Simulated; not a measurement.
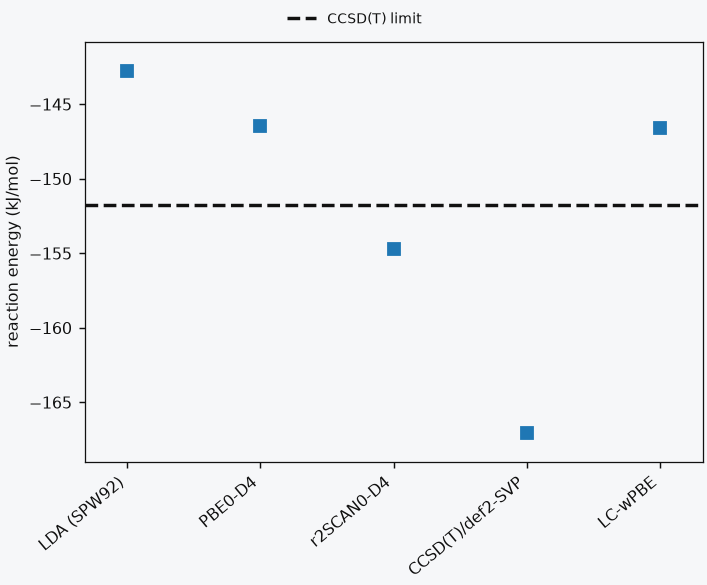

Electronic reaction energy of CH₄BFO₂ (OB(O)CF) + GeH₄O ([OH][GeH3]) → BGeH₅O₃ (OB(O)[O][GeH3]) + CH₃F (CF) (SMILES in brackets) at several levels (functionals in def2-TZVPP unless a basis is named), isolated molecules at PBE0-D4 triple-zeta geometries, minima by their frequencies, no zero-point or thermal terms. The line is frozen-core CCSD(T) at the basis limit (MP2 extrapolated from triple and quadruple zeta, plus CCSD(T) less MP2 in a smaller set). No dispersion term is added to LC-wPBE. The distance of CCSD(T)/def2-SVP to the limit includes basis error.

Which level comes closest to the line (CCSD(T) limit), and which misses most?

Closest r2SCAN0-D4 (−154.7 kJ/mol), against −151.7 kJ/mol; farthest CCSD(T)/def2-SVP (−167.1 kJ/mol).

What range do the values span, the line included?

From −167.1 kJ/mol (CCSD(T)/def2-SVP) to −142.7 kJ/mol (LDA (SPW92)).

Caveats: no scalar relativity up to krypton; outer-core shells are correlated without core-valence functions, which makes the correlated values less sure; one conformer of each flexible molecule.
